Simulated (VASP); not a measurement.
Run report: InGaO2, geometry relaxation (part 1 of 4)

InGaO2 (Pmmm, 4 atoms in the cell), computed with Kohn-Sham DFT of a periodic cell, PBE, VASP PAW PBE potentials, recommended, no spin polarisation (VASP 6.6.1).

The structure was built on a prototype by a generator; it need not be a known phase. The run did not end well.

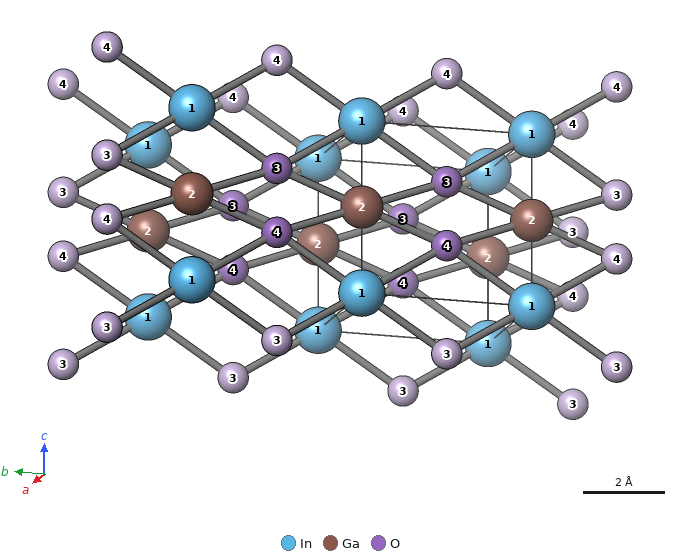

Figure 1. The starting structure (ball-and-stick view of the cell of the calculation, repeated 1 × 2 × 1, seen at an oblique angle; neighbours outside the cell are drawn fainter; atoms are numbered from 1 in the order of the input).

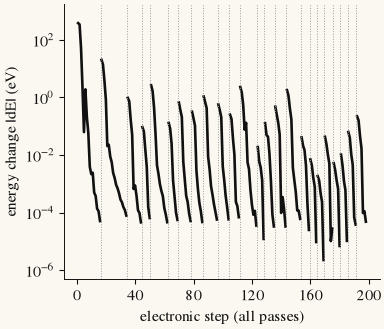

Figure 2. Convergence of the self-consistent field: energy change |dE| against the electronic step. Each stretch between dotted lines is the SCF of one geometry step of a relaxation. The 24 ionic steps take 5 to 18 electronic steps each. The density is held fixed in the first few steps, and dE rises again when its update begins.

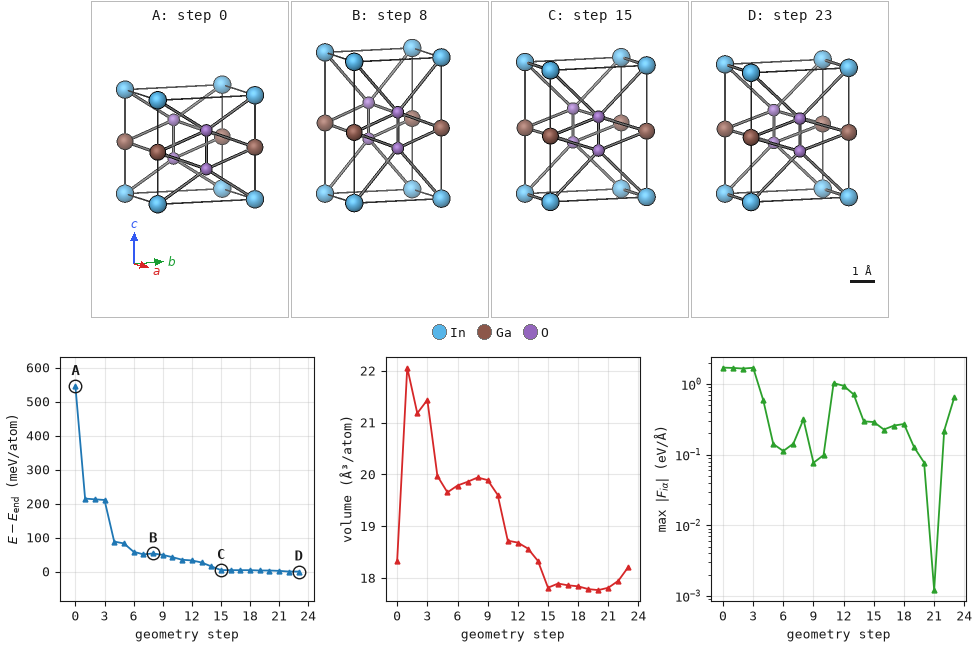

Figure 3. Frames of the relaxation (ball-and-stick view of the cell of the calculation, seen slightly off an axis) above the curves, on which the letters mark them (steps are counted from 0).

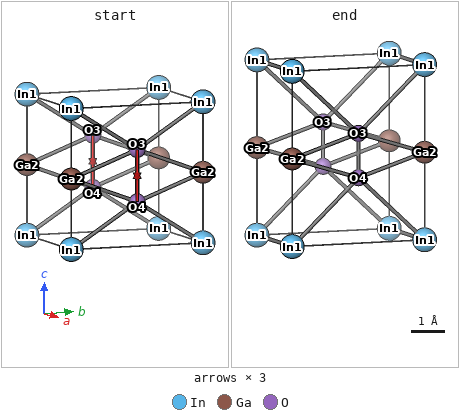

Figure 4. Before (left) and after (right) the relaxation, at one scale (ball-and-stick view of the cell of the calculation, seen slightly off an axis). The red arrows give the displacements (without the part carried along by the change of the cell), magnified 3 times. The relaxation stopped without meeting its thresholds, so the last structure isn't shown to be converged. After 23 geometry steps the energy has fallen by 545 meV per atom. The largest force component goes from 1.7 to 0.65 eV/Å. The largest moves relative to the cell, 0.33 Å, are those of O3 and O4. In and Ga stay in place. Cell: a 3.748 → 2.981 Å (−20.5 %), b 4.417 → 4.439 Å (+0.5 %), c 4.431 → 5.507 Å (+24.3 %). Volume −0.7 %. Among the contacts that change: In1–In1 3.748 → 2.981 Å, In1–O3 2.611 → 3.026 Å, O3–O4 1.645 → 1.393 Å, Ga2–O3 2.357 → 2.326 Å. Among the angles that change: In1–O4–In1 115.5° → 94.4°, O3–In1–O3 115.5° → 94.4°, O3–In1–O4 64.5° → 85.6°. The space group stays Pmmm (No. 47). (Atoms are counted from 1 in the order of the input.)

These pictures come from the run below.

## INCAR
```
PREC = Normal
ENCUT = 520
EDIFF = 1E-4
ISMEAR = 0
SIGMA = 0.15
LREAL = F
LASPH = T
NELM = 60
ALGO = Fast
ISIF = 3
LWAVE = F
LCHARG = F
GGA = PE
IBRION = 2
NSW = 24
EDIFFG = -0.08
```

## KPOINTS
```
Automatic mesh
0
Gamma
  4 4 4
```

## POSCAR
```
InGaO2
1.0
    3.7481935600      0.0000000000      0.0000000000
    0.0000000000      4.4166610900      0.0000000000
    0.0000000000      0.0000000000      4.4306800600
In Ga O
1 1 2
Direct
    0.0000000000      0.0000000000      0.0000000000
    0.0000000000      0.0000000000      0.5000000000
    0.0000000000      0.5000000000      0.6856927500
    0.0000000000      0.5000000000      0.3143072500
```

Launch command:
```bash
cat potpaw_PBE.64/In_d/POTCAR potpaw_PBE.64/Ga_d/POTCAR potpaw_PBE.64/O/POTCAR > POTCAR
mpirun -np 1 vasp_std > vasp.out
```

## OSZICAR
```
N       E                     dE             d eps       ncg     rms          rms(c)
DAV:   1     0.382573804769E+03    0.38257E+03   -0.19243E+04  1257   0.242E+03
DAV:   2     0.388645039786E+02   -0.34371E+03   -0.33538E+03  1424   0.542E+02
DAV:   3    -0.130314774464E+02   -0.51896E+02   -0.50848E+02  1574   0.189E+02
DAV:   4    -0.152720050144E+02   -0.22405E+01   -0.22237E+01  1602   0.431E+01
DAV:   5    -0.153343639612E+02   -0.62359E-01   -0.62316E-01  1620   0.645E+00    0.990E+00
RMM:   6    -0.134241516748E+02    0.19102E+01   -0.66542E+00  1451   0.152E+01    0.502E+00
RMM:   7    -0.132188376619E+02    0.20531E+00   -0.65484E-01  1481   0.722E+00    0.292E+00
RMM:   8    -0.131615123395E+02    0.57325E-01   -0.42400E-01  1474   0.499E+00    0.494E-01
RMM:   9    -0.131654010337E+02   -0.38887E-02   -0.12010E-01  1674   0.277E+00    0.269E-01
RMM:  10    -0.131675622021E+02   -0.21612E-02   -0.30937E-02  1737   0.125E+00    0.182E-01
RMM:  11    -0.131699830104E+02   -0.24208E-02   -0.24378E-02  1517   0.646E-01    0.858E-02
RMM:  12    -0.131704771171E+02   -0.49411E-03   -0.56791E-03  1308   0.411E-01    0.648E-02
RMM:  13    -0.131708562548E+02   -0.37914E-03   -0.40783E-03  1127   0.268E-01    0.227E-02
RMM:  14    -0.131709922703E+02   -0.13602E-03   -0.16256E-03  1006   0.195E-01    0.163E-02
RMM:  15    -0.131711037830E+02   -0.11151E-03   -0.13142E-03   918   0.142E-01    0.118E-02
RMM:  16    -0.131711543000E+02   -0.50517E-04   -0.62208E-04   857   0.112E-01
   1 F= -.13171154E+02 E0= -.13162076E+02  d E =-.131712E+02
       N       E                     dE             d eps       ncg     rms          rms(c)
DAV:   1    -0.333702214722E+02   -0.20199E+02   -0.68179E+02  1340   0.395E+02    0.269E+01
RMM:   2    -0.192456014806E+02    0.14125E+02   -0.50457E+01  1457   0.818E+01    0.126E+01
RMM:   3    -0.153028609552E+02    0.39427E+01   -0.10713E+01  1453   0.426E+01    0.579E+00
RMM:   4    -0.144702899429E+02    0.83257E+00   -0.32110E+00  1537   0.191E+01    0.274E+00
RMM:   5    -0.144498898248E+02    0.20400E-01   -0.77614E-01  1597   0.931E+00    0.125E+00
RMM:   6    -0.144724172023E+02   -0.22527E-01   -0.35755E-01  1698   0.560E+00    0.552E-01
RMM:   7    -0.144811955614E+02   -0.87784E-02   -0.11912E-01  1758   0.285E+00    0.256E-01
RMM:   8    -0.144867969409E+02   -0.56014E-02   -0.61055E-02  1717   0.133E+00    0.209E-01
RMM:   9    -0.144891589566E+02   -0.23620E-02   -0.26533E-02  1489   0.702E-01    0.170E-01
RMM:  10    -0.144907629388E+02   -0.16040E-02   -0.17838E-02  1227   0.456E-01    0.870E-02
RMM:  11    -0.144916862335E+02   -0.92329E-03   -0.10430E-02  1101   0.353E-01    0.414E-02
RMM:  12    -0.144923820239E+02   -0.69579E-03   -0.75714E-03  1014   0.262E-01    0.819E-02
RMM:  13    -0.144928529605E+02   -0.47094E-03   -0.50691E-03   938   0.190E-01    0.150E-01
RMM:  14    -0.144931351035E+02   -0.28214E-03   -0.33066E-03   897   0.155E-01    0.760E-02
RMM:  15    -0.144933621174E+02   -0.22701E-03   -0.25154E-03   778   0.116E-01    0.734E-02
RMM:  16    -0.144935163882E+02   -0.15427E-03   -0.16792E-03   697   0.979E-02    0.810E-02
RMM:  17    -0.144936385165E+02   -0.12213E-03   -0.13160E-03   616   0.772E-02    0.832E-02
RMM:  18    -0.144937168096E+02   -0.78293E-04   -0.86566E-04   557   0.629E-02
   2 F= -.14493717E+02 E0= -.14485619E+02  d E =-.132256E+01
       N       E                     dE             d eps       ncg     rms          rms(c)
DAV:   1    -0.154574926621E+02   -0.96385E+00   -0.29448E+01  1333   0.585E+01    0.671E+00
RMM:   2    -0.147201796044E+02    0.73731E+00   -0.23081E+00  1444   0.172E+01    0.276E+00
RMM:   3    -0.145522437083E+02    0.16794E+00   -0.32389E-01  1482   0.602E+00    0.145E+00
RMM:   4    -0.145014620370E+02    0.50782E-01   -0.11113E-01  1535   0.280E+00    0.479E-01
RMM:   5    -0.145008028686E+02    0.65917E-03   -0.33224E-02  1613   0.188E+00    0.286E-01
RMM:   6    -0.145016733770E+02   -0.87051E-03   -0.99927E-03  1629   0.801E-01    0.198E-01
RMM:   7    -0.145020503509E+02   -0.37697E-03   -0.41154E-03  1374   0.546E-01    0.622E-02
RMM:   8    -0.145021699968E+02   -0.11965E-03   -0.22526E-03  1248   0.331E-01    0.926E-02
RMM:   9    -0.145022664731E+02   -0.96476E-04   -0.10389E-03  1006   0.193E-01    0.221E-01
RMM:  10    -0.145023119612E+02   -0.45488E-04   -0.62459E-04   852   0.137E-01
   3 F= -.14502312E+02 E0= -.14492639E+02  d E =-.133116E+01
       N       E                     dE             d eps       ncg     rms          rms(c)
DAV:   1    -0.145952903849E+02   -0.93024E-01   -0.26462E+00  1319   0.190E+01    0.192E+00
RMM:   2    -0.145295174343E+02    0.65773E-01   -0.18792E-01  1427   0.517E+00    0.826E-01
RMM:   3    -0.145139609633E+02    0.15556E-01   -0.31315E-02  1499   0.205E+00    0.400E-01
RMM:   4    -0.145100705858E+02    0.38904E-02   -0.10129E-02  1552   0.880E-01    0.115E-01
RMM:   5    -0.145099161897E+02    0.15440E-03   -0.24231E-03  1483   0.559E-01    0.616E-02
RMM:   6    -0.145099809083E+02   -0.64719E-04   -0.85963E-04  1203   0.248E-01
   4 F= -.14509981E+02 E0= -.14500319E+02  d E =-.133883E+01
       N       E                     dE             d eps       ncg     rms          rms(c)
DAV:   1    -0.171407352209E+02   -0.26308E+01   -0.16476E+02  1242   0.122E+02    0.106E+01
RMM:   2    -0.154828924243E+02    0.16578E+01   -0.98716E+00  1408   0.341E+01    0.491E+00
RMM:   3    -0.150444820957E+02    0.43841E+00   -0.18544E+00  1527   0.128E+01    0.187E+00
RMM:   4    -0.149909834107E+02    0.53499E-01   -0.39491E-01  1595   0.594E+00    0.588E-01
RMM:   5    -0.149954010948E+02   -0.44177E-02   -0.86390E-02  1731   0.247E+00    0.374E-01
RMM:   6    -0.149976165038E+02   -0.22154E-02   -0.32597E-02  1564   0.156E+00    0.828E-02
RMM:   7    -0.149985852050E+02   -0.96870E-03   -0.14944E-02  1550   0.809E-01    0.790E-02
RMM:   8    -0.149991493292E+02   -0.56412E-03   -0.66032E-03  1368   0.449E-01    0.836E-02
RMM:   9    -0.149995220075E+02   -0.37268E-03   -0.41779E-03  1084   0.278E-01    0.758E-02
RMM:  10    -0.149996657902E+02   -0.14378E-03   -0.17033E-03   992   0.197E-01    0.442E-02
RMM:  11    -0.149997524727E+02   -0.86683E-04   -0.11050E-03   905   0.134E-01    0.749E-02
RMM:  12    -0.149997983988E+02   -0.45926E-04   -0.57370E-04   833   0.120E-01
   5 F= -.14999798E+02 E0= -.14994460E+02  d E =-.489817E+00
       N       E                     dE             d eps       ncg     rms          rms(c)
DAV:   1    -0.151297175796E+02   -0.12997E+00   -0.80003E+00  1279   0.292E+01    0.226E+00
RMM:   2    -0.150462523600E+02    0.83465E-01   -0.41142E-01  1428   0.755E+00    0.110E+00
RMM:   3    -0.150217421700E+02    0.24510E-01   -0.10402E-01  1497   0.334E+00    0.315E-01
RMM:   4    -0.150204405064E+02    0.13017E-02   -0.19546E-02  1575   0.141E+00    0.859E-02
RMM:   5    -0.150208090587E+02   -0.36855E-03   -0.52146E-03  1596   0.622E-01    0.696E-02
RMM:   6    -0.150209096835E+02   -0.10062E-03   -0.18531E-03  1292   0.412E-01    0.205E-02
RMM:   7    -0.150209649652E+02   -0.55282E-04   -0.83126E-04  1020   0.215E-01
   6 F= -.15020965E+02 E0= -.15015161E+02  d E =-.510984E+00
       N       E                     dE             d eps       ncg     rms          rms(c)
DAV:   1    -0.156845480940E+02   -0.66364E+00   -0.35463E+01  1282   0.505E+01    0.450E+00
RMM:   2    -0.153203711284E+02    0.36418E+00   -0.11610E+00  1413   0.116E+01    0.264E+00
RMM:   3    -0.151115104155E+02    0.20886E+00   -0.42453E-01  1406   0.553E+00    0.367E-01
RMM:   4    -0.151173352710E+02   -0.58249E-02   -0.81189E-02  1633   0.267E+00    0.270E-01
RMM:   5    -0.151187793440E+02   -0.14441E-02   -0.19692E-02  1645   0.110E+00    0.151E-01
RMM:   6    -0.151191583779E+02   -0.37903E-03   -0.50334E-03  1476   0.561E-01    0.502E-02
RMM:   7    -0.151193885407E+02   -0.23016E-03   -0.31051E-03  1198   0.301E-01    0.414E-02
RMM:   8    -0.151194808608E+02   -0.92320E-04   -0.11924E-03   999   0.195E-01    0.613E-02
RMM:   9    -0.151195316032E+02   -0.50742E-04   -0.68579E-04   890   0.129E-01
   7 F= -.15119532E+02 E0= -.15112816E+02  d E =-.985666E-01
       N       E                     dE             d eps       ncg     rms          rms(c)
DAV:   1    -0.154382491380E+02   -0.31877E+00   -0.18102E+01  1302   0.354E+01    0.317E+00
RMM:   2    -0.152506256630E+02    0.18762E+00   -0.54257E-01  1407   0.759E+00    0.186E+00
RMM:   3    -0.151457130358E+02    0.10491E+00   -0.20310E-01  1395   0.376E+00    0.249E-01
RMM:   4    -0.151485981830E+02   -0.28851E-02   -0.39564E-02  1640   0.185E+00    0.179E-01
RMM:   5    -0.151492659293E+02   -0.66775E-03   -0.89261E-03  1604   0.739E-01    0.827E-02
RMM:   6    -0.151494825497E+02   -0.21662E-03   -0.25701E-03  1304   0.378E-01    0.312E-02
RMM:   7    -0.151495945038E+02   -0.11195E-03   -0.14733E-03  1057   0.217E-01    0.263E-02
RMM:   8    -0.151496412519E+02   -0.46748E-04   -0.58245E-04   913   0.143E-01
   8 F= -.15149641E+02 E0= -.15141277E+02  d E =-.128676E+00
       N       E                     dE             d eps       ncg     rms          rms(c)
DAV:   1    -0.162246423949E+02   -0.10750E+01   -0.71778E+01  1274   0.705E+01    0.614E+00
RMM:   2    -0.155499718564E+02    0.67467E+00   -0.23045E+00  1415   0.154E+01    0.367E+00
RMM:   3    -0.151260817412E+02    0.42389E+00   -0.81694E-01  1398   0.769E+00    0.462E-01
RMM:   4    -0.151347550435E+02   -0.86733E-02   -0.15033E-01  1617   0.379E+00    0.333E-01
RMM:   5    -0.151379726090E+02   -0.32176E-02   -0.39493E-02  1672   0.156E+00    0.205E-01
RMM:   6    -0.151387903901E+02   -0.81778E-03   -0.10125E-02  1573   0.797E-01    0.509E-02
RMM:   7    -0.151392072958E+02   -0.41691E-03   -0.56236E-03  1377   0.425E-01    0.279E-02
RMM:   8    -0.151394017325E+02   -0.19444E-03   -0.23294E-03  1116   0.254E-01    0.292E-02
RMM:   9    -0.151395079441E+02   -0.10621E-03   -0.12980E-03   970   0.182E-01    0.149E-02
RMM:  10    -0.151395651396E+02   -0.57195E-04   -0.68890E-04   881   0.119E-01
   9 F= -.15139565E+02 E0= -.15129692E+02  d E =-.118600E+00
       N       E                     dE             d eps       ncg     rms          rms(c)
DAV:   1    -0.157126660868E+02   -0.57316E+00   -0.34781E+01  1256   0.469E+01    0.441E+00
RMM:   2    -0.153553634583E+02    0.35730E+00   -0.97129E-01  1361   0.974E+00    0.260E+00
RMM:   3    -0.151502768725E+02    0.20509E+00   -0.41065E-01  1387   0.518E+00    0.322E-01
RMM:   4    -0.151543502642E+02   -0.40734E-02   -0.70573E-02  1618   0.262E+00    0.246E-01
RMM:   5    -0.151557089954E+02   -0.13587E-02   -0.16085E-02  1614   0.963E-01    0.164E-01
RMM:   6    -0.151560912566E+02   -0.38226E-03   -0.38980E-03  1390   0.541E-01    0.481E-02
RMM:   7    -0.151562478167E+02   -0.15656E-03   -0.25168E-03  1162   0.280E-01    0.275E-02
RMM:   8    -0.151563058123E+02   -0.57996E-04   -0.77115E-04   971   0.180E-01
  10 F= -.15156306E+02 E0= -.15147137E+02  d E =-.135341E+00
       N       E                     dE             d eps       ncg     rms          rms(c)
DAV:   1    -0.154082113682E+02   -0.25196E+00   -0.67043E+00  1277   0.255E+01    0.277E+00
RMM:   2    -0.152303092706E+02    0.17790E+00   -0.47176E-01  1431   0.762E+00    0.120E+00
RMM:   3    -0.151927204645E+02    0.37589E-01   -0.72642E-02  1463   0.273E+00    0.582E-01
RMM:   4    -0.151824499612E+02    0.10271E-01   -0.27832E-02  1532   0.137E+00    0.143E-01
RMM:   5    -0.151826855197E+02   -0.23556E-03   -0.61637E-03  1554   0.862E-01    0.840E-02
RMM:   6    -0.151828538844E+02   -0.16836E-03   -0.20498E-03  1404   0.381E-01    0.695E-02
RMM:   7    -0.151829224892E+02   -0.68605E-04   -0.82387E-04  1017   0.225E-01
  11 F= -.15182922E+02 E0= -.15174615E+02  d E =-.266167E-01
```

Time and hardware: the PBE cell relaxation behind this (4 atoms in its input) lasted 4.3 min of wall time on one MPI rank of Intel Xeon Platinum 8488C (Sapphire Rapids). The host was shared with other jobs.
